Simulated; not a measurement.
## What a change does: single-point calculation on CCl$_{4}$F$_{3}$Si

System: CCl$_{4}$F$_{3}$Si, multiplicity 2.
Method of the first run: UKS B97M-V/def2-TZVPP.

The geometry comes from this level: PBE0-D4/def2-TZVP. Text and figures count atoms from 1; the logs count them from 0 in places.

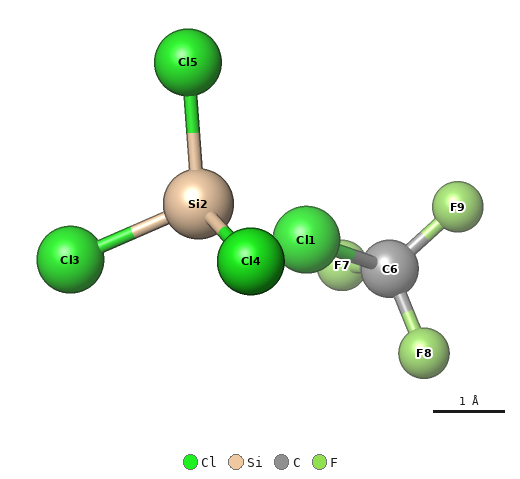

The input geometry (ball-and-stick view, seen at a tilt; atoms are numbered from 1 in the order of the input). Bond lengths as drawn: Cl–Si 2.03 Å, C–Cl 1.93 Å and C–F 1.31 Å.

## Input file, the first run
```yaml
crystal:
  periodic: [false, false, false]
  atoms:
    - {symbol: Cl, position_ang: [0.057010, 0.004179, 0.320974]}
    - {symbol: Si, position_ang: [-0.337358, 0.045618, -2.132063]}
    - {symbol: Cl, position_ang: [-0.129036, -1.841258, -2.861774]}
    - {symbol: Cl, position_ang: [-2.221878, 0.724599, -2.484596]}
    - {symbol: Cl, position_ang: [1.022915, 1.282887, -3.001812]}
    - {symbol: C, position_ang: [0.353131, -0.045622, 2.224665]}
    - {symbol: F, position_ang: [1.294298, -0.924865, 2.485763]}
    - {symbol: F, position_ang: [-0.765761, -0.393176, 2.819915]}
    - {symbol: F, position_ang: [0.726680, 1.147738, 2.628830]}
basis:
  gaussian: {orbitals: def2-TZVPP}
magnetization: {spin_polarized: true, initial_magnetization: 1}
hamiltonian: {xc: {name: B97M-V}}
```

Command:
```bash
dft run in.yaml --threads 4 --pin off --events-out ev --progress --plain --max-ram 66560MiB --backend cuda --devices 0, --max-vram 37GiB
```

Hardware: 4 CPU threads, shared host.

## Output (the first run)
```
Functional definition: B97M-V
  parameter cx00 = 1.000
  parameter cx01 = 1.308
  parameter cx02 = 1.901
  parameter cx10 = 0.416
  parameter cx11 = 3.070
  parameter css00 = 1.000
  parameter css02 = -1.855
  parameter css10 = -5.668
  parameter css32 = -20.497
  parameter css42 = -20.364
  parameter cos00 = 1.000
  parameter cos01 = 1.573
  parameter cos03 = -6.298
  parameter cos10 = 2.535
  parameter cos32 = -6.427
  parameter b = 6.0
  parameter c = 0.01
  gx(w, u) = cx00 + cx01*u + cx02*u^2 + (cx10 + cx11*u)*w
  gss(w, u) = css00 + css02*u^2 + css10*w + (css32*w^3 + css42*w^4)*u^2
  gos(w, u) = cos00 + cos01*u + cos03*u^3 + cos10*w + cos32*w^3*u^2
  exchange = spin_sum(e_x_unif_s*gx(b97_w, b97_u_x))
  correlation = spin_sum(e_c_pw_mod_same_spin*gss(b97_w, b97_u_same))
      + integral(e_c_pw_mod_opposite_spin*gos(b97_w_opposite, b97_u_opposite)) + vv10(b, c)
2112 factors; their error is unknown
mean field evaluation 1: about -67144.1183 eV, gradient 2.9e1 eV
mean field evaluation 2: about -67142.1798 eV, gradient 4.0e1 eV
mean field evaluation 4: about -67146.5820 eV, gradient 1.8e0 eV
mean field evaluation 8: about -67146.6080 eV, gradient 1.3e-1 eV
mean field evaluation 16: about -67146.5506 eV, gradient 1.1e-3 eV
mean field -67146.55060602 eV, -2467.5902212044 hartree, gradient 2.8e-5 eV, S^2 0.756453; 0 other end points of the search recorded, 0 dependent functions left out
reference -67146.55066427 eV, -2467.5902233453 hartree; 58, 57 occupied and 276, 277 virtual orbitals, 2112 factors
Total energy: -67146.55066427 eV, -2467.5902233453 hartree
```

The input of the second run differs as follows (lines with − go, lines with + come):
```diff
-    - {symbol: Cl, position_ang: [0.057010, 0.004179, 0.320974]}
-    - {symbol: Si, position_ang: [-0.337358, 0.045618, -2.132063]}
-    - {symbol: Cl, position_ang: [-0.129036, -1.841258, -2.861774]}
-    - {symbol: Cl, position_ang: [-2.221878, 0.724599, -2.484596]}
-    - {symbol: Cl, position_ang: [1.022915, 1.282887, -3.001812]}
-    - {symbol: C, position_ang: [0.353131, -0.045622, 2.224665]}
-    - {symbol: F, position_ang: [1.294298, -0.924865, 2.485763]}
-    - {symbol: F, position_ang: [-0.765761, -0.393176, 2.819915]}
-    - {symbol: F, position_ang: [0.726680, 1.147738, 2.628830]}
+    - {symbol: Cl, position_ang: [0.145353, -0.009352, 0.884341]}
+    - {symbol: Si, position_ang: [-0.423452, 0.059726, -2.684268]}
+    - {symbol: Cl, position_ang: [-0.217063, -1.831904, -3.420522]}
+    - {symbol: Cl, position_ang: [-2.313352, 0.737350, -3.047655]}
+    - {symbol: Cl, position_ang: [0.934060, 1.296385, -3.573560]}
+    - {symbol: C, position_ang: [0.416167, -0.054319, 2.623582]}
+    - {symbol: F, position_ang: [1.359843, -0.931903, 2.914220]}
+    - {symbol: F, position_ang: [-0.695069, -0.401478, 3.247895]}
+    - {symbol: F, position_ang: [0.793512, 1.135595, 3.055866]}
```

What does this change do to the results?

With the same method and basis, the second run lies 5.7 kcal/mol lower.

## Output (the second run)
```
Functional definition: B97M-V
  parameter cx00 = 1.000
  parameter cx01 = 1.308
  parameter cx02 = 1.901
  parameter cx10 = 0.416
  parameter cx11 = 3.070
  parameter css00 = 1.000
  parameter css02 = -1.855
  parameter css10 = -5.668
  parameter css32 = -20.497
  parameter css42 = -20.364
  parameter cos00 = 1.000
  parameter cos01 = 1.573
  parameter cos03 = -6.298
  parameter cos10 = 2.535
  parameter cos32 = -6.427
  parameter b = 6.0
  parameter c = 0.01
  gx(w, u) = cx00 + cx01*u + cx02*u^2 + (cx10 + cx11*u)*w
  gss(w, u) = css00 + css02*u^2 + css10*w + (css32*w^3 + css42*w^4)*u^2
  gos(w, u) = cos00 + cos01*u + cos03*u^3 + cos10*w + cos32*w^3*u^2
  exchange = spin_sum(e_x_unif_s*gx(b97_w, b97_u_x))
  correlation = spin_sum(e_c_pw_mod_same_spin*gss(b97_w, b97_u_same))
      + integral(e_c_pw_mod_opposite_spin*gos(b97_w_opposite, b97_u_opposite)) + vv10(b, c)
2112 factors; their error is unknown
mean field evaluation 1: about -67144.1908 eV, gradient 3.0e1 eV
mean field evaluation 2: about -67141.9645 eV, gradient 4.2e1 eV
mean field evaluation 4: about -67146.8459 eV, gradient 1.1e0 eV
mean field evaluation 8: about -67146.8575 eV, gradient 2.6e-2 eV
mean field evaluation 16: about -67146.7969 eV, gradient 8.5e-4 eV
mean field -67146.79694429 eV, -2467.5992739689 hartree, gradient 8.6e-5 eV, S^2 0.752188; 0 other end points of the search recorded, 0 dependent functions left out
reference -67146.79700620 eV, -2467.5992762443 hartree; 58, 57 occupied and 276, 277 virtual orbitals, 2112 factors
Total energy: -67146.79700620 eV, -2467.5992762443 hartree
```

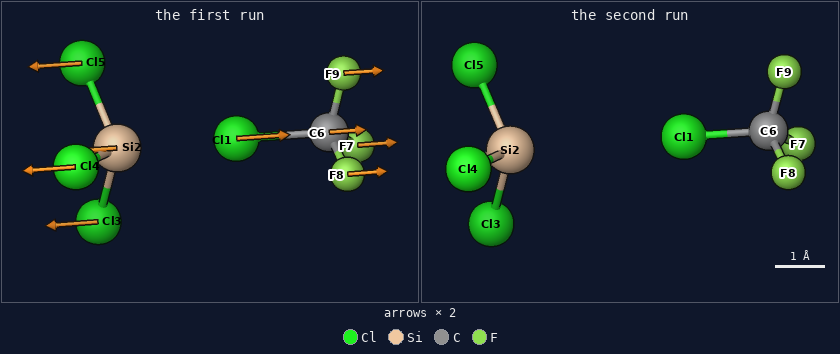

The two input geometries at one scale (ball-and-stick view, seen at a tilt). The orange arrows on the first give the shifts of the atoms after the best rigid fit, magnified 2 times. The atom that moves furthest after the best rigid fit is Cl5 (0.58 Å). Largest moves by element: Cl 0.58 Å, Si 0.56 Å, F 0.43 Å, C 0.40 Å. Among the contacts that change: Cl1–C6 1.927 → 1.761 Å, C6–F7 1.314 → 1.321 Å, Si2–Cl3 2.034 → 2.040 Å.

## The two runs side by side

| quantity | the first run | the second run |
| --- | --- | --- |
| outcome | converged | converged |
| total energy (hartree) | −2467.590223 | −2467.599276 |
| ⟨S²⟩ | 0.756 | 0.752 |
| basis functions | 334 | 334 |
| wall time (shared host) | 13 s | 6 s |

Hardware used for the timed runs behind this: one NVIDIA H100 GPU, with 4 threads of AMD EPYC 7R13. The machines and some GPUs were shared with other jobs. The program was a development build.
